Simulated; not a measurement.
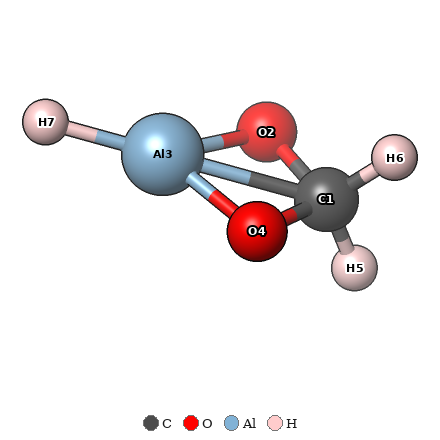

The system is CH₃AlO₂ (SMILES C1[O][AlH][O]1) with the probe Li+; the picture shows it without the atoms that are moved over the map. The probe is moved over a plane parallel to the molecule's main plane, 2.60 Å above it. The first coordinate is: x of the probe's Li atom; the second: y of the probe's Li atom. Nothing is relaxed (molecule and probe rigid). The grid has 13 × 17 points; 119 points were computed and 102 follow by symmetry. Points are written as (first, second). Energies are in kJ/mol, from molecule and probe far apart, each relaxed in its own basis (no counterpoise correction). These are results of RKS PBE0-D4/def2-SVP, not measurements.

Range: x of the probe's Li atom from −2.94 to 2.94 Å; y of the probe's Li atom from −3.92 to 3.92 Å.

### What will the energy surface look like?

The lowest grid point is at (−1.96 Å, 0.49 Å) [nearest 1 O at 2.76 Å and 1 H at 2.83 Å], −71 kJ/mol from molecule and probe far apart, each relaxed in its own basis (no counterpoise correction); the map holds 2 wells of about this depth. No other kind of well shows on this grid. The highest grid point, (0.00 Å, −1.47 Å) [nearest 1 Al at 2.61 Å], lies 106 kJ/mol above the lowest. On the interpolated surface the easiest way out of the lowest well to a well of about the same depth near (1.96 Å, 0.49 Å) [nearest 1 O at 2.76 Å and 1 H at 2.83 Å] passes a barrier of about 28 kJ/mol. Fitted over the points near the minimum, the curvatures are about 0.29 and 0.56 eV/Å² along the soft and the stiff direction.

| y of the probe's Li atom ↓, x of the probe's Li atom → | −2.94 | −2.45 | −1.96 | −1.47 | −0.98 | −0.49 | 0.00 | 0.49 | 0.98 | 1.47 | 1.96 | 2.45 | 2.94 |
| --- | --- | --- | --- | --- | --- | --- | --- | --- | --- | --- | --- | --- | --- |
| 3.43 | −20 | −22 | −24 | −26 | −28 | −30 | −30 | −30 | −28 | −26 | −24 | −22 | −20 |
| 2.45 | −32 | −37 | −41 | −44 | −45 | −40 | −39 | −40 | −45 | −44 | −41 | −37 | −32 |
| 1.47 | −48 | −56 | −61 | −62 | −53 | −45 | −40 | −45 | −53 | −62 | −61 | −56 | −48 |
| 0.49 | −56 | −66 | −71 | −68 | −54 | −43 | −39 | −43 | −54 | −68 | −71 | −66 | −56 |
| −0.49 | −44 | −50 | −50 | −37 | −21 | −5 | 1 | −5 | −21 | −37 | −50 | −50 | −44 |
| −1.47 | −19 | −19 | −15 | −1 | 15 | 29 | 35 | 29 | 15 | −1 | −15 | −19 | −19 |
| −2.45 | −2 | 0 | 3 | 8 | 17 | 23 | 25 | 23 | 17 | 8 | 3 | 0 | −2 |
| −3.43 | 5 | 5 | 6 | 5 | 5 | 5 | 4 | 5 | 5 | 5 | 6 | 5 | 5 |

The table holds every second grid line.

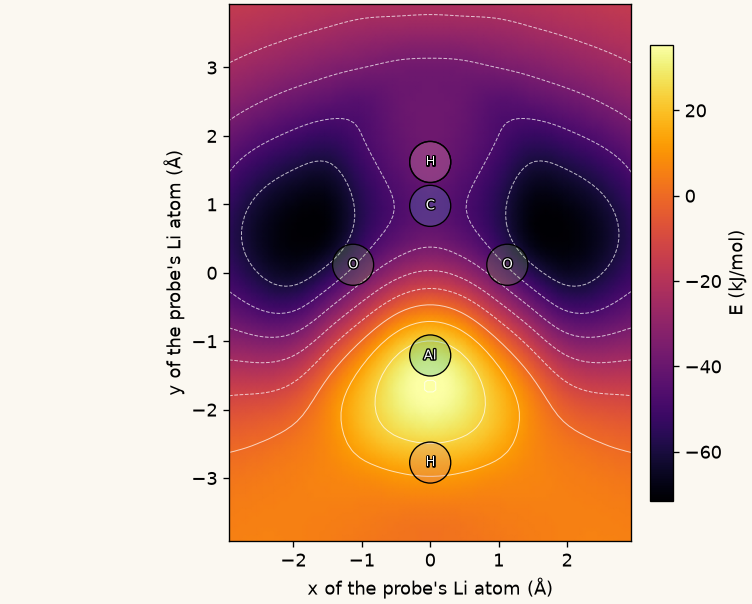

Drawn: a smooth colour map with a few white contour lines, labelled circles for the molecule's atoms, projected on the plane. Between grid points the surface is interpolated.

Time for the 119 points that were run: 7.6 min on 1 thread of Arm Neoverse V1 (shared host).
